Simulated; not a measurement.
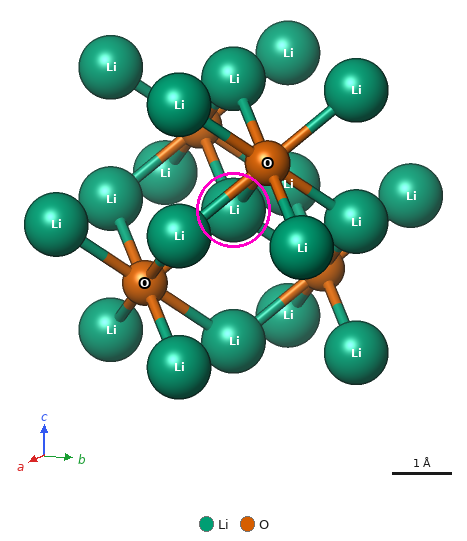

Perfect Li2O. Style: ball-and-stick. Shown: the atoms within 3.3 Å of one point, slightly off an axis.

All numbers below come from an electronic-structure code, DFT, PBEsol, PAW, plane waves. Set-up: plane-wave cutoff 420 eV; k-point mesh 1 × 1 × 1; mesh shifted by (0.25, 0.25, 0.25); collinear spin. Fermi-Dirac smearing of 0.01 eV. A uniform background neutralises the charged cell. The axes drawn are those of the host's conventional cell.

A lithium atom is replaced by gallium at the ringed place, in charge state −1. The supercell has 96 sites, and the atoms are relaxed at the host's cell.

Q: Predict the relaxed surroundings of the defect.

A: In the host the Li atom has 4 O at 1.98 Å, 6 Li at 2.29 Å; the Ga atom ends with 3 O at 2.20 to 2.22 Å, 6 Li at 2.32 to 2.55 Å. Of the host's atoms, a lithium atom moves furthest from its site, by 0.44 Å. The Ga atom itself moves 0.66 Å from where it was put. The cell's net moment is 1.00 μB.

The relaxed defect, seen from the same direction:

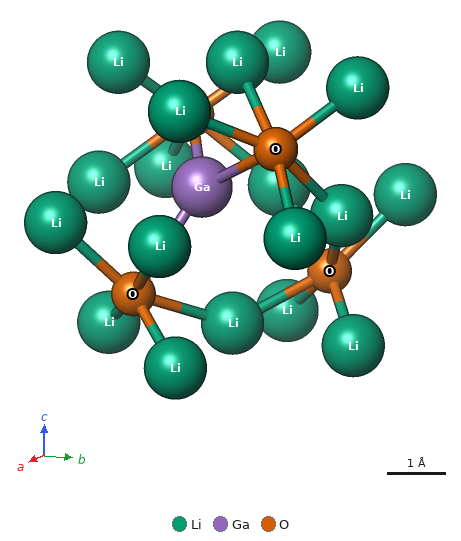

Limits of the set-up: the cell is charged, on a uniform background, and energies carry no finite-size correction.

Run time: the PBEsol relaxation behind this (96 atoms in its input) took 13 s of wall time on one NVIDIA GB200 GPU, with 8 threads of Arm Neoverse V2. Command: `dft run in.yaml --threads 8 --pin off --max-ram 118750MiB --runs-dir r --events-out ev --progress --plain --backend cuda --devices 0, --max-vram 170GiB`. The machine was shared with other jobs. The program was a development build.
